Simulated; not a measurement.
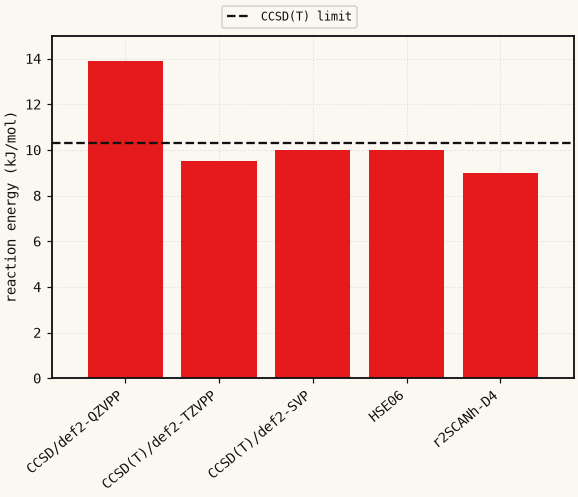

Electronic reaction energy of GeHCl ([Cl][GeH]) [singlet] + H₂S (S) → GeH₂S ([SH][GeH]) [singlet] + HCl (Cl) (SMILES in brackets) at several levels (functionals in def2-TZVPP unless a basis is named), isolated molecules at PBE0-D4 triple-zeta geometries, minima by their frequencies, no zero-point or thermal terms. The line is frozen-core CCSD(T) at the basis limit (MP2 extrapolated from triple and quadruple zeta, plus CCSD(T) less MP2 in a smaller set). No dispersion term is added to HSE06. The distance of CCSD/def2-QZVPP, CCSD(T)/def2-TZVPP and CCSD(T)/def2-SVP to the limit includes basis error.

### Which level comes closest to the line (CCSD(T) limit), and which misses most?

Closest CCSD(T)/def2-SVP (10.0 kJ/mol) and HSE06 (10.0 kJ/mol), against 10.3 kJ/mol; farthest CCSD/def2-QZVPP (13.9 kJ/mol).

### What range do the values span, the line included?

From 9.0 kJ/mol (r2SCANh-D4) to 13.9 kJ/mol (CCSD/def2-QZVPP).

Note: no scalar relativity up to krypton; outer-core shells are correlated without core-valence functions, which makes the correlated values less sure.
